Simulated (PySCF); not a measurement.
## Electronic structure of C3H10OSi2 (SMILES CO[SiH2][C@H]1C[SiH2]1) in real space

The calculation's input:

```
{"job": {"kind": "uv", "xc": "wB97X-D", "basis": "def2-SVPD", "nstates": 8, "ntriplets": 3}, "charge": 0, "multiplicity": 1}
C      2.936117     0.598072    -0.294944
O      1.559815     0.424480    -0.391333
Si     0.641008    -0.574338     0.502894
C     -1.069522    -0.247955    -0.173857
C     -2.249445    -0.907776     0.561412
Si    -2.297414     0.967672     0.592674
H      3.228230     1.400334    -0.973889
H      3.226780     0.865509     0.724100
H      3.463355    -0.317929    -0.574182
H      0.755890    -0.245914     1.932149
H      1.077739    -1.971168     0.344131
H     -1.131022    -0.338581    -1.253150
H     -1.990033    -1.456813     1.455823
H     -2.937816    -1.468826    -0.056106
H     -3.248076     1.627931    -0.288022
H     -1.973204     1.654244     1.830416
```

Run with:

```sh
OMP_NUM_THREADS=1 python probes_run.py task.json out
```

Geometry: GFN2-xTB.

Theory: wB97X-D/def2-SVPD, SCF density, gas phase in PySCF 2.14.0.

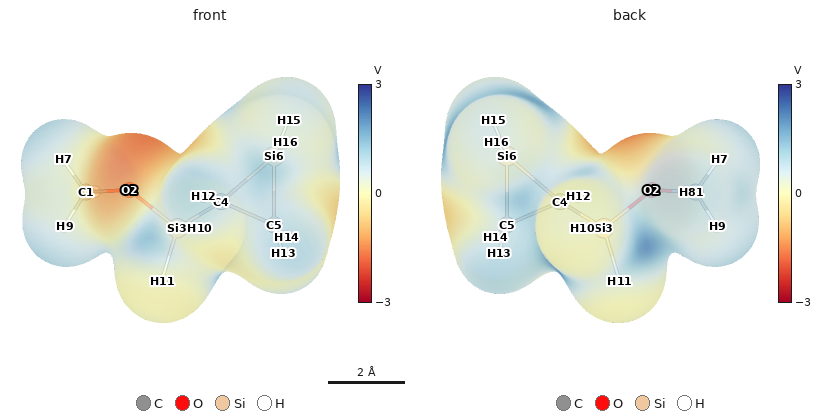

Figure 1. The molecular electrostatic potential painted on the density surface at 0.004 e/bohr³, seen from the front and from behind; the colour scale runs from red (negative) to blue (positive).

Where is the surface potential most negative and most positive?

The most negative region (about −1.6 V, or −37 kcal/mol for a unit charge) lies over O2, the most positive (about +1.9 V, or +44 kcal/mol for a unit charge) over Si3. O2 is a likely acceptor of a hydrogen bond.

What dipole moment does the calculation give?

Its dipole moment is 0.31 D.

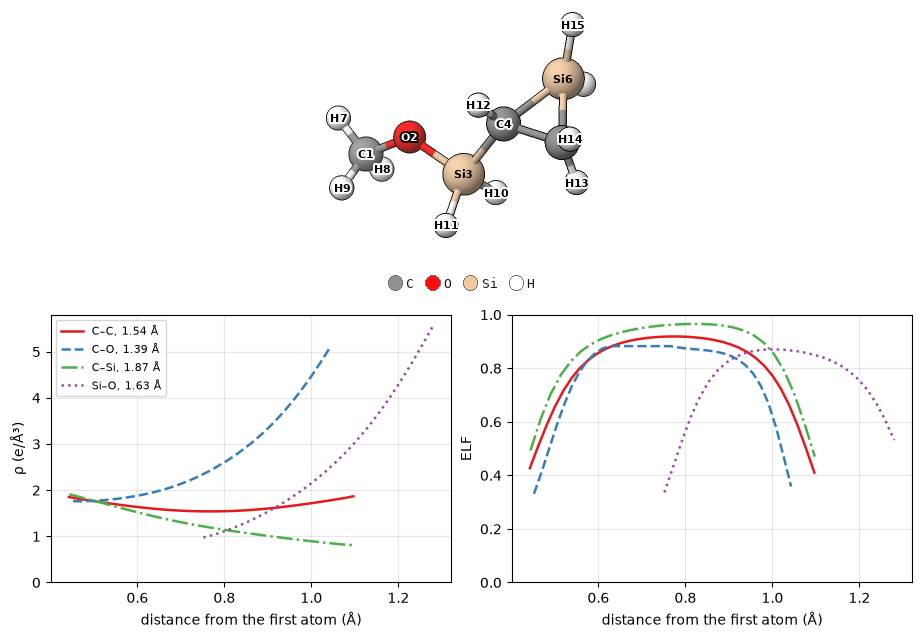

Figure 2. Electron density and electron localisation function along straight lines between neighbouring atoms. The curves leave out the atomic cores. The structure is drawn too.

What kind of bonding do the profiles show?

C–C (1.54 Å): ρ is about 1.5 e/Å³ halfway; the ELF peaks at about 0.90 between the atoms: a covalent bond.
C–O (1.39 Å): ρ is about 2.1 e/Å³ halfway, with its minimum of 1.8 e/Å³ about 0.5 Å from C; the ELF peaks at about 0.90 between the atoms; a polar covalent bond.
C–Si (1.87 Å): the density is about 0.97 e/Å³ at the midpoint; the ELF peaks at about 0.95 between the atoms (a covalent bond).
Si–O (1.63 Å): the density is about 1.2 e/Å³ at the midpoint; the ELF peaks at about 0.85 between the atoms: a polar covalent bond.

Cost: the TDDFT wB97X-D/def2-SVPD run behind this (16 atoms in its input) needed 71 s of wall time on one thread of Arm Neoverse N1, with a peak memory of 0.88 GiB. The host was shared with other jobs, which can slow a run.
